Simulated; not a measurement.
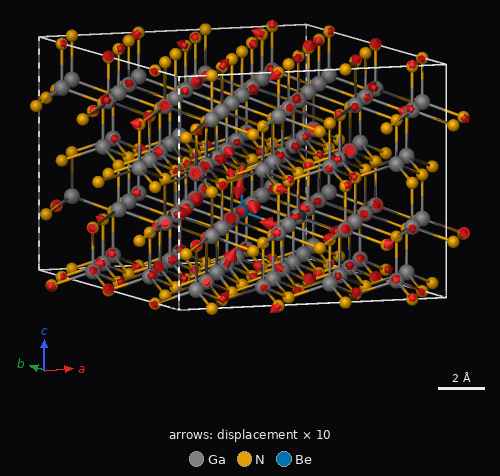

This is a relaxation of a defect cell of composition Ga95N96Be. The starting structure is drawn faded, the final one solid; red arrows show the displacements, magnified 10 times.

Style: ball-and-stick. Shown: the cell of the calculation (origin shifted), slightly off an axis.

The calculation used an electronic-structure code, DFT, PBEsol, PAW, plane waves. (plane-wave cutoff 420 eV; k-point mesh 1 × 1 × 1; mesh shifted by (0.25, 0.25, 0.25); collinear spin; atoms relaxed in a fixed cell; force threshold 0.03 eV/Å; at most 80 steps)

What happened in the run?

Answer. The energy falls by 2.594 eV per cell of the calculation in 4 geometry steps. Largest force component: 1.5 eV/Å at the start, 0.022 eV/Å at the end. An N atom moves most: 0.15 Å roughly along [−1 0 −3]. Largest moves by element: N 0.15 Å, Ga 0.10 Å, Be 0.04 Å. The cell stays as it was. Some distances before and after: Be–N 1.993 → 1.815 Å, Be–N 1.961 → 1.813 Å, Ga–N 1.852 → 1.966 Å, Be–N 1.930 → 1.834 Å. Among the angles between lasting bonds that change: Ga–N–Ga 113.1° → 106.6°, N–Ga–N 107.5° → 113.1°, N–Ga–N 106.7° → 112.0°. The program noted that the starting moments weren't kept.

The PBEsol relaxation behind this (192 atoms in its input) took 42 s (wall time) on one NVIDIA GB300 GPU, with 8 threads of Arm Neoverse V2. The command was `dft run in.yaml --threads 8 --pin off --max-ram 118750MiB --runs-dir r --events-out ev --progress --plain --backend cuda --devices 0,`. The host was shared with other jobs. The program was a development build.
